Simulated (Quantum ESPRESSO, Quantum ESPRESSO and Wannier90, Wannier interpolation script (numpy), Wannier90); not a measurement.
# Spin Hall response of 1T OsFCl monolayer

Wanted: a Wannier model of 1T OsFCl monolayer with spin–orbit coupling and its spin Hall conductivity.

Calculated with Quantum ESPRESSO and Wannier90; PBE with U = 1.5 eV on Os, plane waves, spinors with spin–orbit coupling; Wannier interpolation.

**1. Starting point**

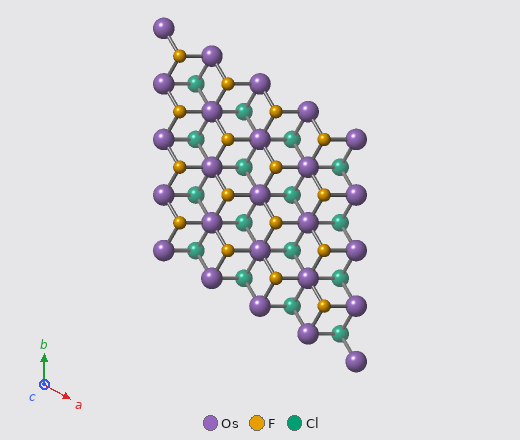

The starting structure, seen from above (osmium purple, fluorine orange, chlorine teal). 4×4×1 cells are drawn. Some periodic images of atoms are drawn too.

The cell holds 3 atoms: 1 Os, 1 F and 1 Cl. Cell: a = 3.066 Å, b = 3.066 Å, c = 15.530 Å, α = 90.0°, β = 90.0°, γ = 120.0°. own sheet built from covalent radii, 13 A of vacuum; start for a relaxation. Vacuum lies along c.

As a file:

```cif
data_structure
_symmetry_space_group_name_H-M 'P 1'
_symmetry_Int_Tables_number 1
_cell_length_a 3.0664
_cell_length_b 3.0664
_cell_length_c 15.5300
_cell_angle_alpha 90.000
_cell_angle_beta 90.000
_cell_angle_gamma 120.000
_cell_volume 126.46
loop_
_atom_site_label
_atom_site_type_symbol
_atom_site_fract_x
_atom_site_fract_y
_atom_site_fract_z
_atom_site_occupancy
Os1 Os 0.00000 0.00000 0.51592 1
F2 F 0.33333 0.66667 0.57352 1
Cl3 Cl 0.66667 0.33333 0.41056 1
```

 

**2. Coarse relaxation**

The built sheet is only a guess, so atoms and in-plane cell are relaxed first, cheaply: no spin–orbit coupling and a coarse mesh. The height of the cell is held.

Input file relax.in:

```
&control
  calculation = 'vc-relax', prefix = 'w', outdir = './tmp', pseudo_dir = './pseudo', forc_conv_thr = 2e-03, etot_conv_thr = 1e-5, nstep = 45
/
&system
  ibrav = 0, nat = 3, ntyp = 3
  ecutwfc = 76
  occupations = 'smearing', smearing = 'fd', degauss = 0.003675
  nspin = 2
  starting_magnetization(1) = 0.188
/
&electrons
  conv_thr = 1e-09, mixing_beta = 0.4, electron_maxstep = 100
/
&ions
/
&cell
  cell_dofree = '2Dxy', press_conv_thr = 2.0
/
CELL_PARAMETERS angstrom
 3.0664200000 0.0000000000 0.0000000000
 -1.5332100000 2.6555980000 0.0000000000
 0.0000000000 0.0000000000 15.5300000000
ATOMIC_SPECIES
 Os 1.0 Os.upf
 F 1.0 F.upf
 Cl 1.0 Cl.upf
ATOMIC_POSITIONS crystal
 Os 0.0000000000 0.0000000000 0.5159245400
 F 0.3333333300 0.6666666700 0.5735180500
 Cl 0.6666666700 0.3333333300 0.4105574100
K_POINTS automatic
 6 6 1 0 0 0
HUBBARD ortho-atomic
 U Os-5d 1.5
```

Command:

```
> OMP_NUM_THREADS=1 mpirun -n 4 pw.x -nk 4 -in relax.in > relax.out
```

Log:

```text
[excerpt: banner, timings and solver notes left out]
Program PWSCF v.7.5 starts
     bravais-lattice index     =            0
     lattice parameter (alat)  =       5.7947  a.u.
     unit-cell volume          =     853.4185 (a.u.)^3
     number of atoms/cell      =            3
     number of atomic types    =            3
     number of electrons       =        30.00
     number of Kohn-Sham states=           19
[...]
Called by h_psi:
                                        0.00s GPU  (    2617 calls)
     General routines
     Parallel routines
     Hubbard U routines
=------------------------------------------------------------------------------=
   JOB DONE.
=------------------------------------------------------------------------------=
=------------------------------------------------------------------------------=
   JOB DONE.
=------------------------------------------------------------------------------=
[key lines of the parts left out:]
!    total energy              =    -284.26769266 Ry
total magnetization       =     0.00 Bohr mag/cell
the Fermi energy is     0.4267 ev
convergence has been achieved in  13 iterations
```

The job ended after 5.2 min (4 MPI ranks of Arm Neoverse V1, shared host).

Over 15 geometries the lattice constant goes from 3.066 to 3.444 Å and the thickness between the outer atoms from 2.53 to 2.18 Å; the total force ends at 0.012 eV/Å.

**3. Relaxation**

A finer mesh and a tighter force limit carry the relaxation on; a new start also renews the basis for the changed cell.

Input file relax.in:

```
&control
  calculation = 'vc-relax', prefix = 'w', outdir = './tmp', pseudo_dir = './pseudo', forc_conv_thr = 4e-04, etot_conv_thr = 1e-5, nstep = 45
/
&system
  ibrav = 0, nat = 3, ntyp = 3
  ecutwfc = 76
  occupations = 'smearing', smearing = 'fd', degauss = 0.003675
  nspin = 2
  starting_magnetization(1) = 0.188
/
&electrons
  conv_thr = 1e-09, mixing_beta = 0.4, electron_maxstep = 100
/
&ions
/
&cell
  cell_dofree = '2Dxy', press_conv_thr = 0.5
/
CELL_PARAMETERS angstrom
 3.4440707155 0.0000000000 0.0000000000
 -1.7220353577 2.9826527320 0.0000000000
 0.0000000000 0.0000000000 15.5300000000
ATOMIC_SPECIES
 Os 1.0 Os.upf
 F 1.0 F.upf
 Cl 1.0 Cl.upf
ATOMIC_POSITIONS crystal
 Os -0.0000000000 -0.0000000000 0.5009877659
 F 0.3333333333 0.6666666667 0.5696899079
 Cl 0.6666666667 0.3333333333 0.4293223262
K_POINTS automatic
 8 8 1 0 0 0
HUBBARD ortho-atomic
 U Os-5d 1.5
```

Log:

```text
[excerpt: banner, timings and solver notes left out]
[banner, memory and clock lines left out]
     bravais-lattice index     =            0
     lattice parameter (alat)  =       6.5084  a.u.
     unit-cell volume          =    1076.5713 (a.u.)^3
     number of atoms/cell      =            3
     number of atomic types    =            3
     number of electrons       =        30.00
[...]
total   stress  (Ry/bohr**3)                   (kbar)     P=       -0.12
   0.00000090  -0.00000000   0.00000000            0.13       -0.00        0.00
  -0.00000000   0.00000090   0.00000000           -0.00        0.13        0.00
   0.00000000   0.00000000  -0.00000419            0.00        0.00       -0.62
     XML data file, charge density, pseudopotentials, collected wavefunctions
                                        0.00s GPU  (    2119 calls)
     Hubbard U routines
     Hubbard U routines
[key lines of the parts left out:]
!    total energy              =    -284.26924219 Ry
total magnetization       =     0.00 Bohr mag/cell
the Fermi energy is     0.1992 ev
convergence has been achieved in  13 iterations
```

Wall time 5 min (4 MPI ranks); 20 min of CPU time.

Over 10 geometries the lattice constant goes from 3.444 to 3.501 Å and the thickness between the outer atoms from 2.18 to 2.11 Å; the total force ends at 0.002 eV/Å.

**4. SCF on spinors**

Without spin–orbit coupling the anomalous Hall conductivity of a collinear magnet vanishes, so the run uses two-component states. It also sets the energy scale for the windows of the Wannier step. With the coupling on, the direction of the moments lowers the symmetry and decides which components may be finite.

Starting order: parallel moments, majority spin along (0.00, 0.00, 1.00).

Input file scf.in:

```
&control
  calculation = 'scf', prefix = 'w', outdir = './tmp', pseudo_dir = './pseudo'
/
&system
  ibrav = 0, nat = 3, ntyp = 3
  ecutwfc = 57
  occupations = 'smearing', smearing = 'fd', degauss = 0.003675
  nbnd = 39
  noncolin = .true., lspinorb = .true.
  starting_magnetization(1) = 0.188, angle1(1) = 0.0000, angle2(1) = 0.0000
/
&electrons
  conv_thr = 1e-09, mixing_beta = 0.4, mixing_mode = 'plain', electron_maxstep = 100
/
CELL_PARAMETERS angstrom
 3.50056876 0.00000000 0.00000000
 -1.75028438 3.03158147 0.00000000
 0.00000000 0.00000000 15.53000000
ATOMIC_SPECIES
 Os 1.0 Os.upf
 F 1.0 F.upf
 Cl 1.0 Cl.upf
ATOMIC_POSITIONS crystal
 Os 0.00000000 0.00000000 0.50137769
 F 0.33333333 0.66666667 0.56737442
 Cl 0.66666667 0.33333333 0.43124789
K_POINTS automatic
 5 5 1 0 0 0
HUBBARD ortho-atomic
 U Os-5d 1.5
```

Command:

```
> OMP_NUM_THREADS=1 mpirun -n 4 pw.x -nk 4 -in scf.in > scf.out
```

Log:

```text
[excerpt: banner, timings and solver notes left out]
[banner, memory and clock lines left out]
     bravais-lattice index     =            0
     lattice parameter (alat)  =       6.6151  a.u.
     unit-cell volume          =    1112.1821 (a.u.)^3
     number of atoms/cell      =            3
     number of atomic types    =            3
     number of electrons       =        30.00
     number of Kohn-Sham states=           39
     kinetic-energy cutoff     =      57.0000  Ry
     charge density cutoff     =     228.0000  Ry
     scf convergence threshold =      1.0E-09
     mixing beta               =       0.4000
     number of iterations used =            8  plain     mixing
     Exchange-correlation= PBE
                           (   1   4   3   4   0   0   0)
     Noncollinear calculation with spin-orbit
     Hubbard projectors: ortho-atomic
     Hubbard parameters of DFT+U (Dudarev formulation) in eV:
     U(Os-5d) =  1.5000
     Internal variables: lda_plus_u =T, lda_plus_u_kind = 0
     Internal variables: orbital_resolved =F, hub_pot_fix =F, apply_U = F
     celldm(1)=   6.615116  celldm(2)=   0.000000  celldm(3)=   0.000000
     celldm(4)=   0.000000  celldm(5)=   0.000000  celldm(6)=   0.000000
     crystal axes: (cart. coord. in units of alat)
               a(1) = (   1.000000   0.000000   0.000000 )
               a(2) = (  -0.500000   0.866025   0.000000 )
               a(3) = (   0.000000   0.000000   4.436422 )
     reciprocal axes: (cart. coord. in units 2 pi/alat)
               b(1) = (  1.000000  0.577350 -0.000000 )
               b(2) = (  0.000000  1.154701  0.000000 )
               b(3) = (  0.000000 -0.000000  0.225407 )
     PseudoPot. # 1 for Os read from file:
     ./pseudo/Os.upf
     Pseudo is Norm-conserving + core correction, Zval = 16.0
     Generated using ONCVPSP code by D. R. Hamann
     PseudoPot. # 2 for F  read from file:
     ./pseudo/F.upf
     Pseudo is Norm-conserving + core correction, Zval =  7.0
     Generated using ONCVPSP code by D. R. Hamann
     PseudoPot. # 3 for Cl read from file:
     ./pseudo/Cl.upf
     Pseudo is Norm-conserving + core correction, Zval =  7.0
     Generated using ONCVPSP code by D. R. Hamann
     atomic species   valence    mass     pseudopotential
     Os               16.00     1.00000     Os( 1.00)
     F                 7.00     1.00000     F ( 1.00)
[... cut ...]
          k = 0.2000 0.3464 0.0000 (  8086 PWs)   bands (ev):
   -85.5610 -85.5610 -54.0145 -54.0137 -42.0205 -42.0176 -41.7916 -41.7887
   -24.4947 -24.4718 -18.1471 -18.0726  -8.0515  -8.0113  -7.5709  -7.5187
    -7.1717  -7.1446  -6.3400  -6.2177  -6.2115  -6.1097  -5.1146  -5.0989
    -1.9699  -1.7746  -1.6072  -1.5125  -1.0761  -0.7731   1.2151   1.4524
     1.7901   2.2059   4.7204   4.8097   5.2696   5.2855   6.2175
          k = 0.2000 0.5774 0.0000 (  8100 PWs)   bands (ev):
   -85.5607 -85.5607 -54.0175 -54.0168 -42.0389 -42.0344 -41.7936 -41.7916
   -24.4664 -24.4413 -18.0005 -17.9224  -8.4104  -8.3358  -7.4962  -7.3730
    -7.0315  -6.9185  -6.3174  -6.2985  -5.9086  -5.8907  -5.5790  -5.5584
    -2.0004  -1.8209  -1.7598  -1.2933  -1.0413  -0.8863   1.1680   1.5170
     2.1053   2.3642   4.9659   5.0095   6.6091   6.6740   7.2392
          k =-0.2000 0.3464 0.0000 (  8086 PWs)   bands (ev):
   -85.5610 -85.5610 -54.0146 -54.0136 -42.0205 -42.0177 -41.7916 -41.7888
   -24.4947 -24.4718 -18.1471 -18.0726  -8.0517  -8.0112  -7.5706  -7.5189
    -7.1717  -7.1446  -6.3400  -6.2178  -6.2116  -6.1096  -5.1146  -5.0989
    -1.9702  -1.7748  -1.6072  -1.5122  -1.0759  -0.7729   1.2152   1.4518
     1.7898   2.2064   4.7203   4.8098   5.2695   5.2855   6.2151
          k =-0.2000 0.5774 0.0000 (  8100 PWs)   bands (ev):
   -85.5607 -85.5607 -54.0177 -54.0166 -42.0389 -42.0343 -41.7933 -41.7919
   -24.4663 -24.4413 -18.0005 -17.9225  -8.4103  -8.3359  -7.4962  -7.3730
    -7.0315  -6.9186  -6.3174  -6.2984  -5.9085  -5.8908  -5.5790  -5.5584
    -2.0008  -1.8207  -1.7597  -1.2930  -1.0410  -0.8863   1.1676   1.5163
     2.1056   2.3645   4.9658   5.0096   6.6091   6.6739   7.2392
     the Fermi energy is     0.2865 ev
!    total energy              =    -284.61164481 Ry
     estimated scf accuracy    <          3.1E-10 Ry
     smearing contrib. (-TS)   =      -0.00000000 Ry
     internal energy E=F+TS    =    -284.61164481 Ry
     The total energy is F=E-TS. E is the sum of the following terms:
     one-electron contribution =   -1030.74407682 Ry
     hartree contribution      =     517.00420121 Ry
     xc contribution           =     -61.43126100 Ry
     ewald contribution        =     290.49942439 Ry
     Hubbard energy            =       0.06006741 Ry
     total magnetization       =     0.00    -0.00     0.00 Bohr mag/cell
     absolute magnetization    =     0.00 Bohr mag/cell
     convergence has been achieved in  28 iterations
     XML data file, charge density, pseudopotentials, collected wavefunctions
                                        0.00s GPU  (     271 calls)
     Hubbard U routines
Note: The following floating-point exceptions are signalling: IEEE_UNDERFLOW_FLAG
Note: The following floating-point exceptions are signalling: IEEE_UNDERFLOW_FLAG
Note: The following floating-point exceptions are signalling: IEEE_UNDERFLOW_FLAG
Note: The following floating-point exceptions are signalling: IEEE_UNDERFLOW_FLAG
Note: The following floating-point exceptions are signalling: IEEE_UNDERFLOW_FLAG
Note: The following floating-point exceptions are signalling: IEEE_UNDERFLOW_FLAG
Note: The following floating-point exceptions are signalling: IEEE_UNDERFLOW_FLAG
```

The job ended after 80 s (4 MPI ranks; 5.3 min of CPU time).

Read from the output:

```yaml
fermi_energy: 0.2865 eV
magnetization: 0, 0, 0 μB
absolute_magnetization: 0 μB
```

Spin moment in the sphere by atom:

| atom | x (μB) | y (μB) | z (μB) | size |
| --- | --- | --- | --- | --- |
| Os1 | 0.0000 | 0.0000 | 0.0001 | 0.0001 |
| F2 | 0.0000 | 0.0000 | 0.0000 | 0.0000 |
| Cl3 | 0.0000 | 0.0000 | 0.0000 | 0.0000 |

The moments are lost.

**5. Reference path**

A path that lies mostly off the mesh serves as the test of the interpolation.

Input file bands.in:

```
&control
  calculation = 'bands', prefix = 'w', outdir = './tmp', pseudo_dir = './pseudo', verbosity = 'low'
/
&system
  ibrav = 0, nat = 3, ntyp = 3
  ecutwfc = 57
  occupations = 'smearing', smearing = 'fd', degauss = 0.003675
  nbnd = 39
  noncolin = .true., lspinorb = .true.
  starting_magnetization(1) = 0.188, angle1(1) = 0.0000, angle2(1) = 0.0000
/
&electrons
  conv_thr = 1e-09, mixing_beta = 0.4, mixing_mode = 'plain', electron_maxstep = 100, diago_full_acc = .true.
/
CELL_PARAMETERS angstrom
 3.50056876 0.00000000 0.00000000
 -1.75028438 3.03158147 0.00000000
 0.00000000 0.00000000 15.53000000
ATOMIC_SPECIES
 Os 1.0 Os.upf
 F 1.0 F.upf
 Cl 1.0 Cl.upf
ATOMIC_POSITIONS crystal
 Os 0.00000000 0.00000000 0.50137769
 F 0.33333333 0.66666667 0.56737442
 Cl 0.66666667 0.33333333 0.43124789
K_POINTS crystal_b
4
 0.00000000 0.00000000 0.00000000 10
 0.50000000 0.00000000 0.00000000 10
 0.33333333 0.33333333 0.00000000 10
 0.00000000 0.00000000 0.00000000 10
HUBBARD ortho-atomic
 U Os-5d 1.5
```

Command:

```
> OMP_NUM_THREADS=1 mpirun -n 4 pw.x -nk 4 -in bands.in > bands.out
```

Log:

```text
[excerpt: banner, timings and solver notes left out]
[banner, memory and clock lines left out]
     bravais-lattice index     =            0
     lattice parameter (alat)  =       6.6151  a.u.
     unit-cell volume          =    1112.1821 (a.u.)^3
     number of atoms/cell      =            3
     number of atomic types    =            3
     number of electrons       =        30.00
     number of Kohn-Sham states=           39
     kinetic-energy cutoff     =      57.0000  Ry
     charge density cutoff     =     228.0000  Ry
     Exchange-correlation= PBE
[...]
2.2296   2.2838   2.4334   2.5376   3.8509   3.8692   4.2234
          k = 0.0000 0.0000 0.0000 (  8009 PWs)   bands (ev):
   -85.5623 -85.5623 -54.0053 -54.0052 -41.9678 -41.9674 -41.7842 -41.7840
   -24.5813 -24.5813 -18.4600 -18.4600  -7.8175  -7.8174  -7.7883  -7.7879
    -7.6210  -7.6209  -5.3992  -5.3992  -5.2437  -5.2437  -5.1663  -5.1662
    -2.2985  -2.2982  -2.0940  -2.0930  -0.7463  -0.7459   2.1567   2.1569
     2.1971   2.1972   2.5056   2.5057   3.7622   3.7623   4.1448
     XML data file, pseudopotentials, collected wavefunctions
                                        0.00s GPU  (     621 calls)
     Hubbard U routines
     Hubbard U routines
```

It took 92 s on 4 MPI ranks; 6.2 min of CPU time.

**6. States on the Wannier mesh**

This interface needs every point of a uniform mesh, without symmetry, and many empty states for the outer window.

Input file nscf.in:

```
&control
  calculation = 'nscf', prefix = 'w', outdir = './tmp', pseudo_dir = './pseudo', verbosity = 'low'
/
&system
  ibrav = 0, nat = 3, ntyp = 3
  ecutwfc = 57
  occupations = 'smearing', smearing = 'fd', degauss = 0.003675
  nbnd = 102
  noncolin = .true., lspinorb = .true.
  starting_magnetization(1) = 0.188, angle1(1) = 0.0000, angle2(1) = 0.0000
  nosym = .true., noinv = .true.
/
&electrons
  conv_thr = 1e-09, mixing_beta = 0.4, mixing_mode = 'plain', electron_maxstep = 100, diago_full_acc = .true.
/
CELL_PARAMETERS angstrom
 3.50056876 0.00000000 0.00000000
 -1.75028438 3.03158147 0.00000000
 0.00000000 0.00000000 15.53000000
ATOMIC_SPECIES
 Os 1.0 Os.upf
 F 1.0 F.upf
 Cl 1.0 Cl.upf
ATOMIC_POSITIONS crystal
 Os 0.00000000 0.00000000 0.50137769
 F 0.33333333 0.66666667 0.56737442
 Cl 0.66666667 0.33333333 0.43124789
K_POINTS crystal
25
 0.0000000000 0.0000000000 0.0000000000 0.04000000
 0.0000000000 0.2000000000 0.0000000000 0.04000000
 0.0000000000 0.4000000000 0.0000000000 0.04000000
 ... (the rest of the uniform mesh)
HUBBARD ortho-atomic
 U Os-5d 1.5
```

Command:

```
> OMP_NUM_THREADS=1 mpirun -n 4 pw.x -nk 4 -in nscf.in > nscf.out
```

Log:

```text
[excerpt: banner, timings and solver notes left out]
[banner, memory and clock lines left out]
     bravais-lattice index     =            0
     lattice parameter (alat)  =       6.6151  a.u.
     unit-cell volume          =    1112.1821 (a.u.)^3
     number of atoms/cell      =            3
     number of atomic types    =            3
     number of electrons       =        30.00
     number of Kohn-Sham states=          102
     kinetic-energy cutoff     =      57.0000  Ry
     charge density cutoff     =     228.0000  Ry
[...]
13.0589  13.0802  13.4430  13.4897  13.7554  13.7793  14.6455  14.7421
    14.9897  15.0482  15.4670  15.5972  15.9595  16.0226  16.2581  16.4115
    16.7780  16.8117  17.7929  17.8343  18.1160  18.2205  18.3892  18.4705
    18.9923  19.0405  19.1433  19.1665  20.2383  20.3683  20.7542  20.8423
    21.2980  21.3735  21.5918  21.6057  21.8935  21.9446
     the Fermi energy is     0.2864 ev
     (compare with:     0.2865 eV, computed in scf)
     XML data file, pseudopotentials, collected wavefunctions
                                        0.00s GPU  (     459 calls)
     Hubbard U routines
     Hubbard U routines
```

It took 4.6 min on 4 MPI ranks; 18 min of CPU time.

**7. Overlaps, projections and spin matrices**

Overlaps between neighbouring points give spreads and the position operator; the spin matrices serve the spin current.

Input file pw2wan.in:

```
&inputpp
  outdir = './tmp', prefix = 'w', seedname = 'w'
  write_mmn = .true., write_amn = .true., write_spn = .true., spn_formatted = .true.
/
```

Command:

```
> OMP_NUM_THREADS=1 mpirun -n 4 pw2wannier90.x -in pw2wan.in > pw2wannier90.out
```

Log:

```text
[excerpt: banner, timings and solver notes left out]
[banner, memory and clock lines left out]
     Reading nscf_save data
     ./tmp/w.save/
     IMPORTANT: XC functional enforced from input :
     Exchange-correlation= PBE
                           (   1   4   3   4   0   0   0)
     Any further DFT definition will be discarded
     Please, verify this is what you really want
     Check: negative core charge=   -0.000004
     Reading collected, re-writing distributed wavefunctions
      Spin CASE ( non-collinear )
  Wannier mode is: standalone
  -----------------
[...]
0.000000    0.000000    2.224333  0  1  1    1.000000
[... cut ...]
  *** Compute  A projections
  Number of local k points =       25
  AMN calculated
  ---------------
  *** Compute  M
  ---------------
  Number of local k points =       25
  MMN calculated
  ------------------
  *** Compute  Spin
  ------------------
  Number of local k points =       25
  SPIN calculated
  *** Orbital terms are not computed
  *** SHC terms are not computed
  ----------------
  *** Write bands
  ----------------
  *** Plot info is not printed
  *** Parity info is not printed
  ------------
  *** Stop pp
  ------------
     Internal routines:
     Internal routines:
```

It took 31 s on 4 MPI ranks; 2.1 min of CPU time.

[end of part 1 of 3]

[Logs and program files are shortened in this print: banners, set-up blocks, solver, clock and traceback lines can be left out without a mark of their own.]

[Logs are printed without paths, hosts, clocks, repeated set-up lines and the standing remarks that a program may print on its own settings, such as how far it seeks lower states.]

[Hosts, paths, dates, database ids (printed as entryN), source tags and the programs' standing remarks are cut or masked in the printed files.]

[Where a cell is said to come from a database of computed structures, the database is the Materials Project.]

[Lattice constants of own cells that a recipe calls measured were typed without a cited source.]
